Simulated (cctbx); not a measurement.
# Structure factors of Ni₃Sn: free atoms against the crystal

Ni₃Sn in the cubic space group Pm3̄m, with a = 3.736 Å. Static structure factors of the conventional cell, from a density by PBE in GPAW (a 450 eV cutoff and 6 × 6 × 6 k-points), are set against those of free spherical atoms at the same places. The cell and the atoms were relaxed with PBE first. The run is spin-polarised and started ferromagnetic.

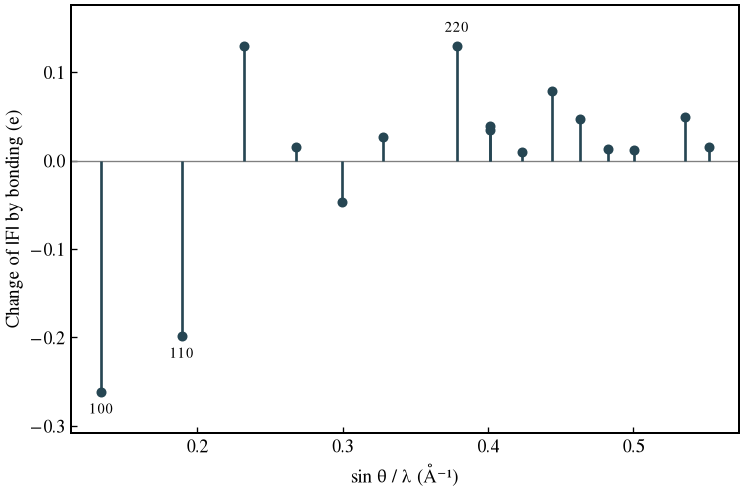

Among the reflections shown the largest change is on 100: |F| goes from 19.75 to 19.48 e, a change of −1.3 %.

| reflection | d (Å) | free atoms (e) | crystal (e) | change (e) |
| --- | --- | --- | --- | --- |
| 100 | 3.736 | 19.75 | 19.48 | −0.262 |
| 110 | 2.642 | 18.47 | 18.27 | −0.199 |
| 111 | 2.157 | 101.21 | 101.34 | 0.129 |
| 200 | 1.868 | 95.48 | 95.50 | 0.015 |
| 210 | 1.671 | 16.20 | 16.15 | −0.047 |
| 211 | 1.525 | 15.67 | 15.70 | 0.027 |
| 220 | 1.321 | 79.38 | 79.51 | 0.130 |
| 300 | 1.245 | 14.46 | 14.49 | 0.039 |

The structure is taken as given: this run doesn't tell whether it is the form that the compound takes at room conditions.

Values given without a source come from calculations.

Measured cost of this study's runs, whether or not they are used above (Ni3Sn), on shared hosts:

| program | run | level | atoms | k-mesh | cutoff | hardware | wall time |
| --- | --- | --- | --- | --- | --- | --- | --- |
| GPAW | SCF and density | PBE, spin-polarised | 4 | 6×6×6 | 450 eV | 4 MPI ranks of Arm Neoverse N1 | 34 s |
| cctbx | structure factors | – | – | – | – | 1 thread of Arm Neoverse N1 | 0.44 s |

Each time is that of one step. Some steps read the files of earlier runs, which need not all be listed here.
